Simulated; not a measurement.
# Simulated STM of Au(110)-(1x2)-Si, longbridge site

Wanted: filled- and empty-state images of Au(110)-(1x2)-Si, longbridge site.

Method: plane-wave DFT, r2SCAN, built-in PAW, in the first sound run; inputs show where later runs differ.

## 1. The structure

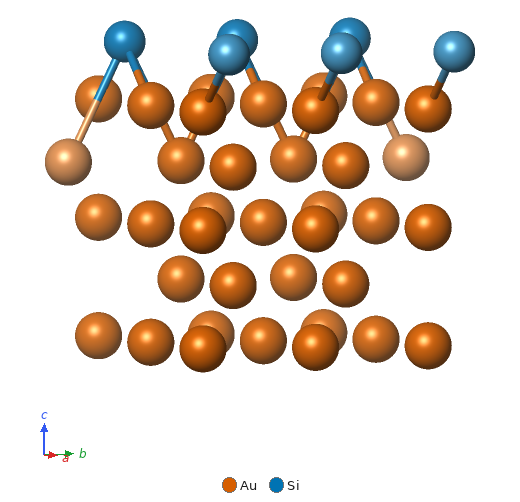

The cell as given, from the side, with the c axis up (gold orange, silicon blue). 1×2×1 cells are drawn. Some periodic images of atoms are drawn too.

The cell holds 11 atoms: 10 Au and 1 Si. Its edges and angles: a = 8.160 Å, b = 2.885 Å, c = 24.248 Å, α = 90.0°, β = 90.0°, γ = 90.0°. Vacuum lies along c.

Structure file:

```cif
data_structure
_symmetry_space_group_name_H-M 'P 1'
_symmetry_Int_Tables_number 1
_cell_length_a 8.1600
_cell_length_b 2.8850
_cell_length_c 24.2476
_cell_angle_alpha 90.000
_cell_angle_beta 90.000
_cell_angle_gamma 90.000
_cell_volume 570.83
loop_
_atom_site_label
_atom_site_type_symbol
_atom_site_fract_x
_atom_site_fract_y
_atom_site_fract_z
_atom_site_occupancy
Au1 Au 0.00000 0.00000 0.35055 1
Au2 Au 0.50000 0.00000 0.35055 1
Au3 Au 0.25000 0.50000 0.41004 1
Au4 Au 0.75000 0.50000 0.41004 1
Au5 Au 0.00000 0.00000 0.46953 1
Au6 Au 0.50000 0.00000 0.46953 1
Au7 Au 0.25000 0.50000 0.52902 1
Au8 Au 0.75000 0.50000 0.52902 1
Au9 Au 0.00000 0.00000 0.58851 1
Au10 Au 0.50000 0.00000 0.58851 1
Si11 Si 0.25000 0.00000 0.64945 1
```

## 2. Relaxing the slab

The structure is relaxed first, because levels and dipoles at a surface follow the positions of the outer atoms.

Input file input.yaml:

```yaml
crystal:
  lattice:
    - [8.16, 0.0, 0.0]
    - [0.0, 2.8849956672, 0.0]
    - [0.0, 0.0, 24.2476029208]
  atoms:
    - { symbol: Au, position: [0.0, 0.0, 0.3505501153] }
    - { symbol: Au, position: [0.5, 0.0, 0.3505501153] }
    - { symbol: Au, position: [0.25, 0.5, 0.4100404426] }
    - { symbol: Au, position: [0.75, 0.5, 0.4100404426] }
    - { symbol: Au, position: [0.0, 0.0, 0.4695307699] }
    - { symbol: Au, position: [0.5, 0.0, 0.4695307699] }
    - { symbol: Au, position: [0.25, 0.5, 0.5290210972] }
    - { symbol: Au, position: [0.75, 0.5, 0.5290210972] }
    - { symbol: Au, position: [0.0, 0.0, 0.5885114245] }
    - { symbol: Au, position: [0.5, 0.0, 0.5885114245] }
    - { symbol: Si, position: [0.25, 0.0, 0.6494498847] }
kpoints:
  mp_grid: { grid: [4, 10, 1] }
hamiltonian:
  xc: r2scan
scf:
  occupations: { method: fermi_dirac, width: 0.1 }
  convergence: { dr2_threshold: 1.0e-08 }
efield:
  axis: 3
  dipole_correction: true
  ramp_position: 0.97
  ramp_width: 0.06
relax:
  f_tol: 0.015
  max_steps: 90
  constraints: [{ sites: [0, 1, 2, 3] }]
output:
  write_potential: true
  write_density: true
  volumetric_format: npy
```

On the command line:

```sh
$ dft run input.yaml --threads 8 --pin off --max-ram 12288MiB --backend cpu --events-out ev --progress --plain --runs-dir out
```

Numbers of over 12 decimals in the logs are rounded to 6 here.

Output:

```text
Engine: dft, aarch64-unknown-linux-gnu
Pseudopotentials: kind: paw
Pseudopotential: Au, paw, valence charge 19, recommended cutoff 500 eV (meta_gga), Au.paw
Pseudopotential: Si, paw, valence charge 4, recommended cutoff 500 eV (meta_gga), Si.paw
Functional definition: r2SCAN
  parameter k0 = 0.174
  parameter k1 = 0.065
  parameter a1 = 4.9479
  exchange = r2scan_x(k0 = k0, k1 = k1, a1 = a1)
  correlation = r2scan_c
Crystal: 11 atoms, lattice volume = 570.827 Å³
Basis set: ecut = 500 eV, 14519 PW (Γ), exchange–correlation on 240×96×720 points (64 copies of the dense FFT grid, shifted against one another)
Bands: 117, of which v1, the nominal top of the filled ones, is band 97 counted from 1 (96 counted from 0)
Symmetry: 4 space group operations
Space group: Pmm2 (ITA 25), of the structure as read, at distance tolerance 8.3e-5 Å
k-points: 18 of 40
Non-local potential: Au, projectors of the file, l = 0: 3, l = 1: 2, l = 2: 2, l = 3: 1
Non-local potential: Si, projectors of the file, l = 0: 2, l = 1: 2, l = 2: 2
PAW form: soft (Blöchl's): semilocal exchange-correlation on the pseudo side does not see the compensation charge
PAW frozen core: Au, regenerated for the run's functional (the file was generated under x = pbe(κ = 0.804, μ = 0.219515), c = pbe(β = 0.066725))
PAW frozen core: Si, regenerated for the run's functional (the file was generated under x = pbe(κ = 0.804, μ = 0.219515), c = pbe(β = 0.066725))
PAW one-centre angular grid: Au, 590 points (default); XC on 160 Gauss nodes
PAW one-centre angular grid: Si, 302 points (default); XC on 160 Gauss nodes
Initial density: superposition of atomic densities (neutral atoms: chi_scale 0, normalization atom), corrected by the library's trained network
Initial wavefunctions: pseudopotential atomic-orbital guess
Functional: x = r2scan, c = r2scan; τ floored in thin density (d = 2e-4 eV/Å³)
SCF iter   1: F=—  HF=-132270.657501 eV  |F-HF|=—  |Δ(HF+E_count)|=         —  Δρ=8.34e-3  dr2=5.23e-1  dr2_τ=4.44e-2  ethr=1.77e-3  p=-0.003 e·Å  D=-8.47e-4 V/Å  ΔV_dip=0.02 eV  dr2_dipole=4.40e-2  V_vac-E_F(+/−)=4.83/4.81 eV  ⟨swp⟩=7.9  Hψ=9047  notcnv=0  defer=70
efield: sawtooth ramp at fractional position 0.9700 (set: `efield.ramp_position`, or a place that a band, a saddle search or an elastic batch's reference lends), width 0.0600; the density the first Hamiltonian is built on has a dipole p = -0.003 e·Å; the dipole correction subtracts the counter field D = -8.47e-4 V/Å, which shifts the + side's vacuum level by +0.02 eV against the − side's; the planar-averaged density in the ramp window peaks in size at 1.9e-5 e/Å³
preconditioner: auto → LDOS  [metal: Δε(μ)=0.078 eV  Ē_g=8.958 eV  σ=0.100 eV  W_gap=0.19  n_scr=86 (ndim 8)  ℏωp=16.6 eV  f_vac=0.609  D(μ)=3.58/eV (n_scr^D=18)  β→1.0]
SCF iter   2: F=—  HF=-132270.766243 eV  |F-HF|=—  |Δ(HF+E_count)|=   1.09e-1  Δρ=9.23e-3  dr2=4.83e-1  dr2_τ=6.13e-2  ethr=2.70e-4  p=0.013 e·Å  D=4.20e-3 V/Å  ΔV_dip=-0.10 eV  dr2_dipole=8.00e-3  V_vac-E_F(+/−)=4.80/4.90 eV  ⟨swp⟩=2.9  Hψ=4837  notcnv=0  defer=161
SCF iter   3: F=—  HF=-132270.626898 eV  |F-HF|=—  |Δ(HF+E_count)|=   1.39e-1  Δρ=7.95e-4  dr2=2.80e-3  dr2_τ=3.67e-4  ethr=2.49e-4  p=0.012 e·Å  D=3.93e-3 V/Å  ΔV_dip=-0.10 eV  dr2_dipole=5.84e-9  V_vac-E_F(+/−)=4.83/4.93 eV  ⟨swp⟩=2.0  Hψ=3151  notcnv=0  defer=161
SCF iter   4: F=—  HF=-132270.628184 eV  |F-HF|=—  |Δ(HF+E_count)|=   1.29e-3  Δρ=2.82e-4  dr2=9.61e-4  dr2_τ=5.20e-5  ethr=1.44e-6  p=0.013 e·Å  D=4.23e-3 V/Å  ΔV_dip=-0.10 eV  dr2_dipole=6.61e-7  V_vac-E_F(+/−)=4.86/4.96 eV  ⟨swp⟩=2.9  Hψ=4610  notcnv=0  defer=159
SCF iter   5: F=—  HF=-132270.628017 eV  |F-HF|=—  |Δ(HF+E_count)|=   1.67e-4  Δρ=1.09e-4  dr2=6.87e-5  dr2_τ=6.17e-6  ethr=4.95e-7  p=0.012 e·Å  D=3.89e-3 V/Å  ΔV_dip=-0.09 eV  dr2_dipole=2.65e-9  V_vac-E_F(+/−)=4.86/4.95 eV  ⟨swp⟩=2.0  Hψ=2973  notcnv=0  defer=159
SCF iter   6: F=—  HF=-132270.628024 eV  |F-HF|=—  |Δ(HF+E_count)|=   7.49e-6  Δρ=2.51e-5  dr2=3.90e-6  dr2_τ=3.98e-7  ethr=3.54e-8  p=0.012 e·Å  D=3.87e-3 V/Å  ΔV_dip=-0.09 eV  dr2_dipole=3.03e-7  V_vac-E_F(+/−)=4.86/4.95 eV  ⟨swp⟩=2.7  Hψ=3401  notcnv=0  defer=159
SCF iter   7: F=—  HF=-132270.627958 eV  |F-HF|=—  |Δ(HF+E_count)|=   6.59e-5  Δρ=8.48e-6  dr2=7.27e-7  dr2_τ=6.49e-8  ethr=2.01e-9  p=0.012 e·Å  D=3.80e-3 V/Å  ΔV_dip=-0.09 eV  dr2_dipole=6.35e-8  V_vac-E_F(+/−)=4.86/4.95 eV  ⟨swp⟩=2.8  Hψ=3983  notcnv=0  defer=159
SCF iter   8: F=—  HF=-132270.627959 eV  |F-HF|=—  |Δ(HF+E_count)|=   1.37e-7  Δρ=2.50e-6  dr2=3.40e-8  dr2_τ=2.40e-9  ethr=3.75e-10  p=0.012 e·Å  D=3.80e-3 V/Å  ΔV_dip=-0.09 eV  dr2_dipole=1.03e-9  V_vac-E_F(+/−)=4.86/4.95 eV  ⟨swp⟩=2.0  Hψ=2980  notcnv=0  defer=159
SCF iter   9: F=-132270.627959 eV  HF=-132270.627959 eV  |F-HF|=5.53e-10  |Δ(HF+E_count)|=   3.50e-8  Δρ=8.45e-7  dr2=5.59e-9  dr2_τ=5.95e-10  ethr=5.15e-12  p=0.012 e·Å  D=3.79e-3 V/Å  ΔV_dip=-0.09 eV  dr2_dipole=5.16e-12  V_vac-E_F(+/−)=4.86/4.95 eV  ⟨swp⟩=10.3  Hψ=14854  notcnv=0
SCF 1 converged in 9 iterations: F = -132270.627959 eV  dr2 = 5.59e-9
  greatest PAW one-centre occupation: 1.003 electrons in one spin orbital (limit 2), on the Au atom at site 8 (counted from 0), in its partial waves of l = 0
relax step   1: F+E_penalty+E_count = -132270.62795855 eV  Δ(F+E_penalty+E_count) = +0.000e0 eV  max|allowed force component| = 6.883e-1 eV/Å  Δτ_max = 0.0000 Å  (9 SCF iters, accepted)
Initial density: handed on by an earlier stage of this run
Initial wavefunctions: those handed on with the density
iter 1 solved again at ethr=5.46e-5 eV; its pass at ethr=3.10e-3 eV (dr2=1.06e-1 eV) is discarded
SCF iter   1: F=—  HF=-132268.855140 eV  |F-HF|=—  |Δ(HF+E_count)|=         —  Δρ=4.05e-3  dr2=9.34e-2  dr2_τ=1.34e1  ethr=5.46e-5  p=0.012 e·Å  D=3.79e-3 V/Å  ΔV_dip=-0.09 eV  dr2_dipole=1.18e-3  V_vac-E_F(+/−)=4.84/4.93 eV  ⟨swp⟩=2.0  Hψ=8568  notcnv=0  defer=149
efield: sawtooth ramp at fractional position 0.9700 (set: `efield.ramp_position`, or a place that a band, a saddle search or an elastic batch's reference lends), width 0.0600; the density the first Hamiltonian is built on has a dipole p = 0.012 e·Å; the dipole correction subtracts the counter field D = 3.79e-3 V/Å, which shifts the + side's vacuum level by -0.09 eV against the − side's; the planar-averaged density in the ramp window peaks in size at 5.1e-6 e/Å³
preconditioner: auto → LDOS  [metal: Δε(μ)=0.054 eV  Ē_g=8.819 eV  σ=0.100 eV  W_gap=0.13  n_scr=86 (ndim 8)  ℏωp=16.6 eV  f_vac=0.606  D(μ)=3.42/eV (n_scr^D=18)  β→1.0]
[...]
SCF iter   8: F=-132270.826068 eV  HF=-132270.826068 eV  |F-HF|=3.49e-10  |Δ(HF+E_count)|=   1.17e-8  Δρ=5.81e-7  dr2=3.81e-9  dr2_τ=2.49e-10  ethr=5.15e-12  p=0.007 e·Å  D=2.18e-3 V/Å  ΔV_dip=-0.05 eV  dr2_dipole=5.37e-10  V_vac-E_F(+/−)=4.92/4.97 eV  ⟨swp⟩=9.9  Hψ=14307  notcnv=0
SCF 6 converged in 8 iterations: F = -132270.826068 eV  dr2 = 3.81e-9
  greatest PAW one-centre occupation: 1.003 electrons in one spin orbital (limit 2), on the Au atom at site 9 (counted from 0), in its partial waves of l = 0
relax step   6: F+E_penalty+E_count = -132270.82606783 eV  Δ(F+E_penalty+E_count) = -6.918e-4 eV  max|allowed force component| = 1.827e-3 eV/Å  Δτ_max = 0.0102 Å  (8 SCF iters, accepted)
NSCF: frozen V_eff on 18 k-points
the band table was solved once a step of the walk had ended and its energy, with any forces and stress, was formed, with the checks that follow a solve (11914 applications of the Hamiltonian). They found nothing against the state; the energy, forces and stress were not computed again (output.eigenvalues in the input reference)
iter 1 solved again at ethr=1.95e-12 eV; its pass at ethr=3.10e-3 eV (dr2=3.79e-9 eV) is discarded
SCF iter   1: F=—  HF=-132270.826068 eV  |F-HF|=—  |Δ(HF+E_count)|=         —  Δρ=5.81e-7  dr2=3.81e-9  dr2_τ=2.49e-10  ethr=1.95e-12  p=0.007 e·Å  D=2.18e-3 V/Å  ΔV_dip=-0.05 eV  dr2_dipole=5.37e-10  V_vac-E_F(+/−)=4.92/4.97 eV  ⟨swp⟩=2.1  Hψ=7451  notcnv=0
efield: sawtooth ramp at fractional position 0.9700 (kept from the solve that this one continues, or follows in the run), width 0.0600; the density the first Hamiltonian is built on has a dipole p = 0.007 e·Å; the dipole correction subtracts the counter field D = 2.18e-3 V/Å, which shifts the + side's vacuum level by -0.05 eV against the − side's; the planar-averaged density in the ramp window peaks in size at 2.3e-5 e/Å³
preconditioner: auto → LDOS  [metal: Δε(μ)=0.060 eV  Ē_g=8.790 eV  σ=0.100 eV  W_gap=0.15  n_scr=86 (ndim 8)  ℏωp=16.6 eV  f_vac=0.604  D(μ)=3.29/eV (n_scr^D=16)  β→1.0]
iter 2 met the thresholds in force, and the SCF goes on: an eigenvalue changes by 4.55 meV, over its tolerance of 3.16 meV (output.eigenvalues, Limitations)
SCF iter   2: F=-132270.826068 eV  HF=-132270.826068 eV  |F-HF|=1.66e-9  |Δ(HF+E_count)|=   2.74e-9  Δρ=5.12e-7  dr2=3.37e-9  dr2_τ=1.72e-10  ethr=1.95e-12  p=0.007 e·Å  D=2.18e-3 V/Å  ΔV_dip=-0.05 eV  dr2_dipole=1.10e-10  V_vac-E_F(+/−)=4.92/4.97 eV  ⟨swp⟩=9.2  Hψ=13700  notcnv=0
iter 3 met the thresholds in force, and the SCF goes on: an eigenvalue changes by 3.41 meV, over its tolerance of 3.16 meV (output.eigenvalues, Limitations)
SCF iter   3: F=-132270.826068 eV  HF=-132270.826068 eV  |F-HF|=9.90e-10  |Δ(HF+E_count)|=  4.66e-10  Δρ=1.32e-7  dr2=1.84e-10  dr2_τ=1.41e-11  ethr=1.74e-12  p=0.007 e·Å  D=2.18e-3 V/Å  ΔV_dip=-0.05 eV  dr2_dipole=5.09e-12  V_vac-E_F(+/−)=4.92/4.97 eV  ⟨swp⟩=6.9  Hψ=13170  notcnv=0
Mixer restart at iter 3: flushing history
SCF iter   4: F=-132270.826068 eV  HF=-132270.826068 eV  |F-HF|=1.17e-8  |Δ(HF+E_count)|=   1.57e-9  Δρ=2.43e-7  dr2=8.13e-9  dr2_τ=2.81e-11  ethr=1.00e-12  p=0.007 e·Å  D=2.19e-3 V/Å  ΔV_dip=-0.05 eV  dr2_dipole=3.35e-9  V_vac-E_F(+/−)=4.92/4.97 eV  ⟨swp⟩=7.4  Hψ=13201  notcnv=0
SCF 7 converged in 4 iterations: F = -132270.826068 eV  dr2 = 8.13e-9
NSCF: frozen V_eff on 18 k-points
the band table was solved once a step of the walk had ended and its energy, with any forces and stress, was formed, with the checks that follow a solve (9212 applications of the Hamiltonian). They found nothing against the state; the energy, forces and stress were not computed again (output.eigenvalues in the input reference)
WARN: The output density's exchange-correlation potential varies sharply where the density is thin. Do not read a vacuum level from v_tot or v_xc, or from such a field of the output density. On a cell that repeats whose density bears no net charge and no dipole along the vacuum's axis use v_es (v_loc + v_h of the components); under efield.dipole_correction with no amplitude use v_es + v_field, which holds any externa [...]
SCF converged after 4 iterations
an eigenvalue changed by more than its tolerance at an iteration that met the thresholds in force, so the SCF went on 2 times, its first undamped step at iteration 3: the last check found none over its tolerance
Free energy (F): -132270.826068 eV
Harris-Foulkes:  -132270.826068 eV  (|F-HF|=1.17e-8)
Internal energy: -132270.716861 eV  (E = F + TS)
E sigma→0 (E₀):  -132270.771464 eV
Entropy (-TS):   -0.109207 eV (-9.928 meV/atom)
Fermi energy:    3.001153 eV
Dipole field:    D = 0.002140 V/Å  (p = 0.006750 e·Å, saw-weighted, corrected)
Work function:   Φ+ = 4.9166 eV   Φ− = 4.9685 eV
Levels:          The Fermi level and band energies are counted from a zero that moves with the ramp; work functions are not
--- Per-component energies (eV) ---
  E_band       = -5533.972861
  E_kinetic    = 6086.089553
  E_local      = -291910.435631  (includes V_loc(G=0)·N_el)
  E_nonlocal   = 783.158979
  E_hartree    = 143080.263603
  E_xc         = -2224.532906
  E_vxc        = -3108.414845  (∫ρ·V_xc dr)
  E_paw        = -97832.146114  (= ΣΔE_a)
  E_vpaw       = -3757.988726  (= ΣTr[D̂ρ^β])
  E_aug_tail   = 0.007203  (compensation charges beyond the density's cutoff)
  E_vtau       = 212.847064  (kinetic-family band-sum trace: ∫τ·v_τ [+ j·A + Jᵃ·Aᵃ] dr)
  E_efield     = 0.000007  (sawtooth field / dipole correction)
  E_vefield    = 0.232336  (∫n·V_field dr)
  E_ewald      = 109748.718114
  E_core_change = -1.839670  (= ΣΔE_core)
  E_smearing   = -0.109207  (= −TS)
  E_closure    = -0.000000  (closes the sum)
  Σ components = -132270.826068   (vs F -132270.826068, Δ=0.00e0)
--- Forces (eV/Å), atoms counted from 1 ---
  atom   1  Au     0.04505099     0.00000000     0.36309545
  atom   2  Au    -0.04505099     0.00000000     0.36309545
  atom   3  Au     0.00000000     0.00000000    -0.35066499
  atom   4  Au     0.00000000     0.00000000    -0.37995598
  atom   5  Au    -0.00097410     0.00000000    -0.00063062
  atom   6  Au     0.00097410     0.00000000    -0.00063062
  atom   7  Au     0.00000000     0.00000000     0.00108555
  atom   8  Au     0.00000000     0.00000000     0.00022931
  atom   9  Au    -0.00061069     0.00000000     0.00183426
  atom  10  Au     0.00061069     0.00000000     0.00183426
  atom  11  Si     0.00000000     0.00000000     0.00065575
  max |Σ_I F_I| component: 5.22e-5 eV/Å
--- Band table (eV; the first three rows and the last of 18) ---
  k-point 0: bands = [... 93 lower, 0.9361, 1.0169, 1.1454, 1.2935, 1.5541, 1.8697, 2.6636, 3.4469, ... 16 higher]
  k-point 1: bands = [... 93 lower, 0.8664, 0.9762, 1.2972, 1.5326, 1.9098, 2.3638, 3.3443, 3.7068, ... 16 higher]
  k-point 2: bands = [... 93 lower, 1.1093, 1.2979, 1.7565, 1.9012, 2.6220, 3.1355, 4.1947, 4.6513, ... 16 higher]
  k-point 17: bands = [... 93 lower, 3.2653, 3.2711, 3.4700, 4.0708, 4.5099, 4.5343, 4.6019, 5.0344, ... 16 higher]
--- Relaxed structure (6 steps of the walk, 6 accepted, 0 SCFs on fresh bases) ---
  F+E_penalty+E_count = -132270.82606783 eV   max|allowed force component| = 1.827e-3 eV/Å
  atoms:
    - { symbol: Au, position: [0.0, 0.0, 0.3505501153] }
    - { symbol: Au, position: [0.5, 0.0, 0.3505501153] }
    - { symbol: Au, position: [0.25, 0.5, 0.410040] }
    - { symbol: Au, position: [0.75, 0.5, 0.410040] }
    - { symbol: Au, position: [-0.00903917, 0.0, 0.473107] }
    - { symbol: Au, position: [0.509039, 0.0, 0.473107] }
    - { symbol: Au, position: [0.25, 0.5, 0.528411] }
    - { symbol: Au, position: [0.75, 0.5, 0.541929] }
    - { symbol: Au, position: [0.00594927, 0.0, 0.597313] }
    - { symbol: Au, position: [0.494051, 0.0, 0.597313] }
    - { symbol: Si, position: [0.25, 0.0, 0.651784] }
```

Elapsed: 7 min, on 8 threads of Arm Neoverse N1, shared host; peak memory 4.7 GiB; 54 min of CPU time.

The steps of the relaxation:

```tsv
step	energy less that of the first step (eV)	largest force component (eV/Å)
1	0.0000	0.6883
2	-0.1687	0.2315
3	-0.1931	0.0861
4	-0.1974	0.0408
5	-0.1974	0.0389
6	-0.1981	0.0018
```

Forces are held to the 4 operations that the run works with; a distortion that breaks them can't arise in this run.

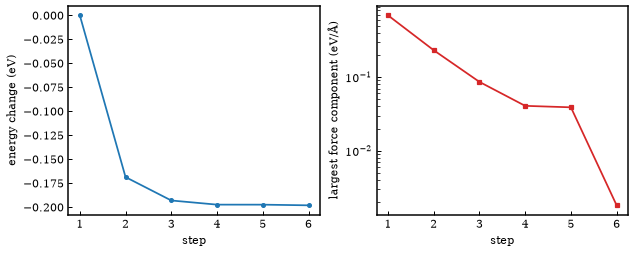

Energy and largest force along the relaxation.

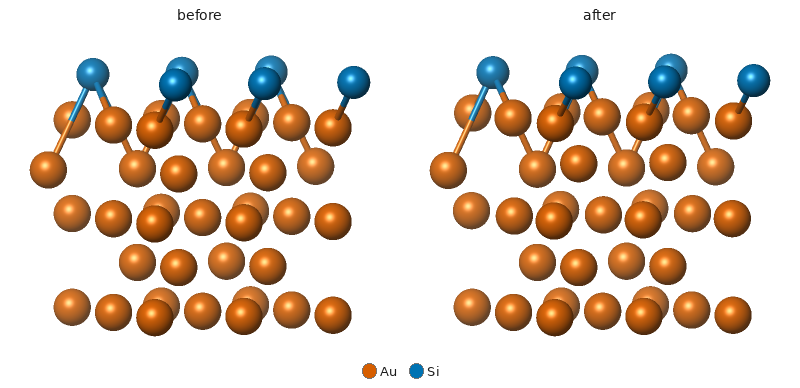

The structure before and after the relaxation, drawn at the same scale.

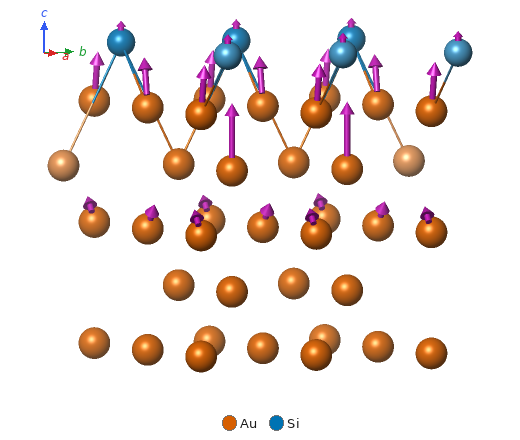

Displacements in the relaxation, exaggerated; the longest in the cell stands for 0.31 Å. 1×2×1 cells are drawn. Some periodic images of atoms are drawn too.

The atoms that moved most (Å):

```tsv
atom	dx	dy	dz	length
Au8	0.000	0.000	0.313	0.313
Au9	0.049	0.000	0.213	0.219
Au10	-0.049	0.000	0.213	0.219
Au5	-0.074	0.000	0.087	0.114
Au6	0.074	0.000	0.087	0.114
Si11	0.000	0.000	0.057	0.057
Au7	0.000	0.000	-0.015	0.015
```

The relaxed structure:

```cif
data_structure
_symmetry_space_group_name_H-M 'P 1'
_symmetry_Int_Tables_number 1
_cell_length_a 8.1600
_cell_length_b 2.8850
_cell_length_c 24.2476
_cell_angle_alpha 90.000
_cell_angle_beta 90.000
_cell_angle_gamma 90.000
_cell_volume 570.83
loop_
_atom_site_label
_atom_site_type_symbol
_atom_site_fract_x
_atom_site_fract_y
_atom_site_fract_z
_atom_site_occupancy
Au1 Au 0.00000 0.00000 0.35055 1
Au2 Au 0.50000 0.00000 0.35055 1
Au3 Au 0.25000 0.50000 0.41004 1
Au4 Au 0.75000 0.50000 0.41004 1
Au5 Au 0.99096 0.00000 0.47311 1
Au6 Au 0.50904 0.00000 0.47311 1
Au7 Au 0.25000 0.50000 0.52841 1
Au8 Au 0.75000 0.50000 0.54193 1
Au9 Au 0.00595 0.00000 0.59731 1
Au10 Au 0.49405 0.00000 0.59731 1
Si11 Si 0.25000 0.00000 0.65178 1
```

This step gave:

```
energy at zero smearing        : -132270.7715 eV
work function, upper face      : 4.917 eV
work function, lower face      : 4.968 eV
dipole along the normal        : 0.006750 e·Å
step between the vacuum levels : -0.05188 eV
```

The relaxation took 6 steps and lowered the energy by 0.20 eV; the largest force on the free atoms ends at 0.0018 eV/Å.

The work function of the upper face is 4.92 eV.

(Part 1 of 3 ends here.)

[Logs are printed without paths, hosts, clocks, repeated set-up lines and the standing remarks that a program may print on its own settings, such as how far it seeks lower states.]

[Hosts, paths, dates, database ids (printed as entryN), source tags and the programs' standing remarks are cut or masked in the printed files.]
